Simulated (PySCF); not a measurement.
# C6H6: the cost of one run

Method: levels as typed in each script, gas phase, geometry from GFN2-xTB; program: PySCF 2.14.0.

**1. The system as given**

SMILES `[CH]1C=CC=C[CH]1`, 12 atoms, charge 0, spin multiplicity 3.

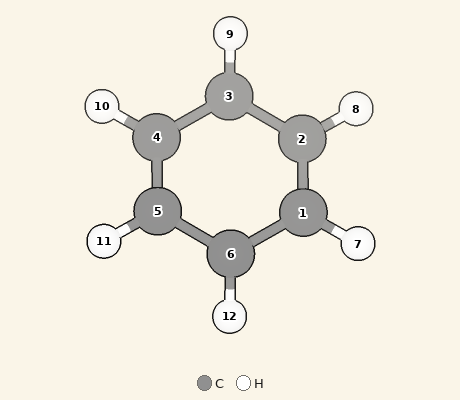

The structure; carbon grey, hydrogen white; atoms are numbered from 1 in the order of the file.

Geometry (Å):

| atom | x (Å) | y (Å) | z (Å) |
| --- | --- | --- | --- |
| C1 | -1.2457 | -0.6717 | -0.0634 |
| C2 | -1.2457 | 0.6717 | 0.0634 |
| C3 | 0.0000 | 1.4058 | 0.0294 |
| C4 | 1.2458 | 0.6717 | 0.0634 |
| C5 | 1.2458 | -0.6717 | -0.0634 |
| C6 | 0.0000 | -1.4058 | -0.0294 |
| H7 | -2.1728 | -1.2245 | -0.1004 |
| H8 | -2.1728 | 1.2245 | 0.1004 |
| H9 | -0.0002 | 2.3885 | -0.4207 |
| H10 | 2.1728 | 1.2245 | 0.1004 |
| H11 | 2.1728 | -1.2245 | -0.1004 |
| H12 | -0.0002 | -2.3885 | 0.4207 |

**2. Removing and adding an electron (PBE/def2-svp)**

input.py reads:

```python
import numpy as np
from pyscf import gto, scf, dft
from pyscf.scf import atom_ks, atom_hf
from scipy.linalg import block_diag

def solve(mol, dm0=None, hcore=None):
    mf = (dft.UKS if mol.spin else dft.RKS)(mol, xc='pbe')
    mf.grids.level = 3
    mf = mf.density_fit(auxbasis='def2-universal-jkfit')
    mf.conv_tol, mf.max_cycle = 1e-8, 80
    if hcore is not None:
        mf.get_hcore = lambda *args: hcore
    mf.kernel(dm0)
    if not mf.converged:
        mf = mf.newton().run(mf.mo_coeff, mf.mo_occ, max_cycle=30)
    assert mf.converged, 'SCF not converged'
    return mf

mol = gto.M(atom='''
C     -1.24575    -0.67168    -0.06339
C     -1.24575     0.67168     0.06339
C      0.00001     1.40584     0.02940
C      1.24577     0.67168     0.06339
C      1.24577    -0.67168    -0.06339
C      0.00001    -1.40584    -0.02940
H     -2.17277    -1.22451    -0.10044
H     -2.17277     1.22451     0.10044
H     -0.00016     2.38854    -0.42071
H      2.17278     1.22451     0.10044
H      2.17278    -1.22451    -0.10044
H     -0.00016    -2.38854     0.42071
''', basis='def2-svp', charge=0, spin=2, verbose=4)
mf = solve(mol)
out = dict(e0=mf.e_tot, dm0=mf.make_rdm1(), c=mf.mo_coeff, occ=mf.mo_occ, eps=mf.mo_energy)
for name, dq, spin in [('cation', 1, 1), ('anion', -1, 1)]:
    ion = mol.copy().set(charge=mol.charge + dq, spin=spin).build()
    mi = solve(ion)
    if spin and dq > 0 and mol.nao < 130:
        c, _, stable, _ = mi.stability(return_status=True)
        if not stable:
            mi = solve(ion, mi.make_rdm1(c, mi.mo_occ))
    print(name, 'vertical energy change / eV', (mi.e_tot - mf.e_tot) * 27.211386)
    out.update({'e_' + name: mi.e_tot, 'dm_' + name: mi.make_rdm1(), 's2_' + name: mi.spin_square()[0], 'eps_' + name: mi.mo_energy, 'occ_' + name: mi.mo_occ})
# spherically averaged free atoms, for the promolecule
atm = atom_ks.get_atm_nrks(mol, xc='pbe')
pro = block_diag(*[(atm[a[0]][2] * atm[a[0]][3]) @ atm[a[0]][2].T for a in mol._atom])
np.savez('result.npz', pro=pro, **out)
```

Command:

```
$ OMP_NUM_THREADS=1 python input.py
```

What time and memory should one allow on 1 thread of Intel Xeon 6975P-C (Granite Rapids), shared host?

About 3.4 min, with a peak of 0.63 GiB.
